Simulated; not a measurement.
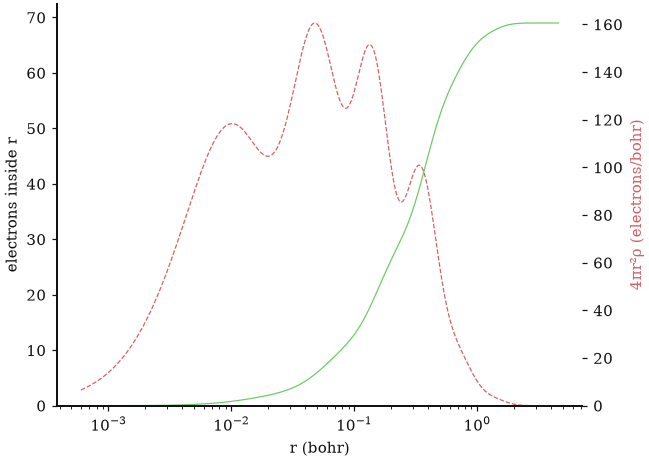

The Po¹⁵⁺ ion in the configuration [Xe] 4f13 6s2. Method: scalar-relativistic Kohn-Sham, r2SCAN, spin-unpolarised, spherical densities, finite nucleus; computed with the in-house radial solver.

The plot shows the number of electrons inside radius r (solid) and the radial density 4πr²ρ (dashed).

Describe it and give its main numbers.

The count levels off at 69 electrons. Half of them lie within 0.292 bohr, 90 % within 0.785 bohr and 99 % within 1.59 bohr. The radial density has minima at 0.0199, 0.0852 and 0.241 bohr, where the count stands at 1.9, 10.9 and 30.0; these part the shells that the density resolves.

Cost: the run behind this took 0.13 s (wall time) on one thread (processor not recorded).
